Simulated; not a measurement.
# Settings and their price: Janus WSSe antidot lattice, bare edges, S on Se sites (39 atoms)

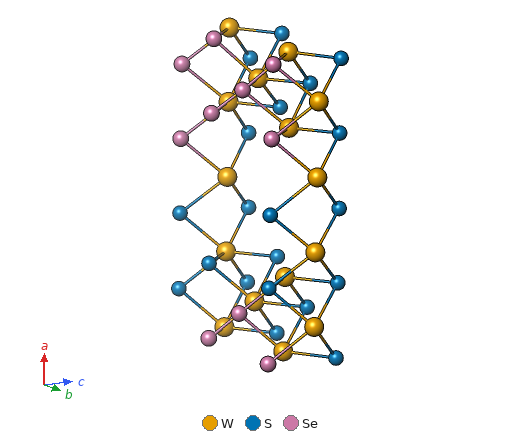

The cell (tungsten orange, sulfur blue, selenium pink). Some periodic images of atoms are drawn too.

The cell holds 39 atoms: 13 W, 18 S and 8 Se. Cell: a = 12.880 Å, b = 11.154 Å, c = 13.230 Å, α = 90.0°, β = 90.0°, γ = 90.0°. It derives from WSeS (Janus WSSe). Janus WSSe (a = 3.22 Å), rectangular cell with x along the zigzag direction; 4 x 2 cells with a hole of radius 2.5 Å, 10 Å of vacuum, 5 of 13 Se replaced by S at random; not relaxed, displaced by a Gaussian of 0.02 Å. Vacuum lies along c.

Geometry: as built.

Reference run: Kohn-Sham DFT, PBE, PAW (set soft_2), plane waves, cutoff 420 eV, Γ point, gaussian smearing of 0.05 eV.

```
r.m.s. force component                           : 0.7735 eV/Å
gap (highest filled to lowest empty level) : 0.3707 eV
SCF cycles                                       : 15
time                                             : 13 s on 4 threads of AMD EPYC 9R45 (Zen 5), shared host
```

Q: Estimate how much each variant changes the results, and its time and memory.
- support functions medium
- support functions low
- support functions medium, radius 4.24 Å
- support functions medium, radius 4.59 Å
- scf.mixing.preconditioner = "local_kerker"

Differences are against the plane-wave reference (Kohn-Sham DFT, PBE, PAW (set soft_2), plane waves), whose r.m.s. force component is 0.773 eV/Å. Energies are set beside the reference only for runs with its functional, potentials and electron count. Times are for 4 threads of AMD EPYC 9R45 (Zen 5), shared host. The reference's time includes the DOS and grids, which some other runs skip.

```
                                       run  Δ force, r.m.s. (meV/Å)  share of r.m.s. force (%)  Δ energy (meV/atom)  Δ gap (eV)  cycles   time  host memory (GiB)
                                 reference                        -                          -                    -           -      15   13 s                2.0
                  support functions medium                    0.682                     0.0882               -0.650      2.0e-4      20   39 s                3.0
                     support functions low                    0.684                     0.0884               -0.650      2.0e-4      16   35 s                3.0
   support functions medium, radius 4.24 Å                    0.696                       0.09               -0.650      3.0e-4      20   38 s                2.9
   support functions medium, radius 4.59 Å                    0.704                      0.091               -0.650      1.0e-4      20   47 s                3.2
scf.mixing.preconditioner = "local_kerker"                    0.013                     0.0016                    0           0      13  6.2 s                1.9
```

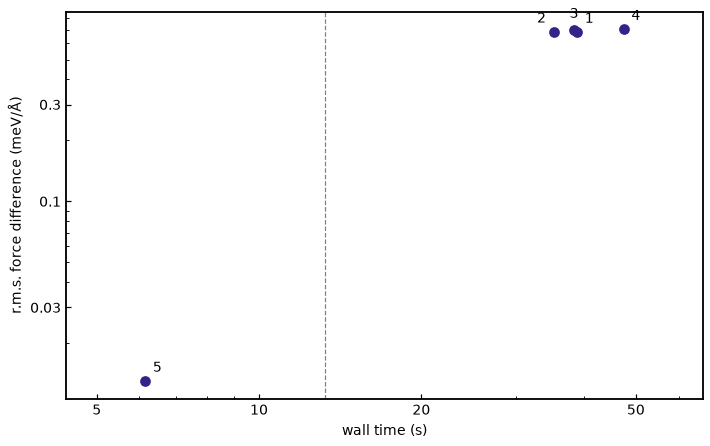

Force difference from the reference against wall time; the dashed line marks the reference's time. Points: 1 support functions medium; 2 support functions low; 3 support functions medium, radius 4.24 Å; 4 support functions medium, radius 4.59 Å; 5 scf.mixing.preconditioner = "local_kerker".

Among numerical settings the force difference runs from 0.013 meV/Å (scf.mixing.preconditioner = "local_kerker") to 0.70 meV/Å (support functions medium, radius 4.59 Å). At 39 atoms the fastest of the runs at a preset level, support functions low, takes roughly 2.7 times the time of plane waves (whose run also made extra analyses, so the like-for-like ratio is larger), in 16 SCF cycles against 15. Differences between support functions and plane waves include what basis error the plane-wave run still has. The force difference hardly changes among these support-function runs, which points to the basis of the plane-wave reference as its main source. The slab bears a dipole and has periodic images along its normal, so a spurious field crosses the vacuum. The main run has no spin polarisation, so moments on W can't form in it, and no Hubbard term.

[Logs are printed without paths, hosts, clocks, repeated set-up lines and the standing remarks that a program may print on its own settings, such as how far it seeks lower states.]

[Hosts, paths, dates, database ids (printed as entryN), source tags and the programs' standing remarks are cut or masked in the printed files.]
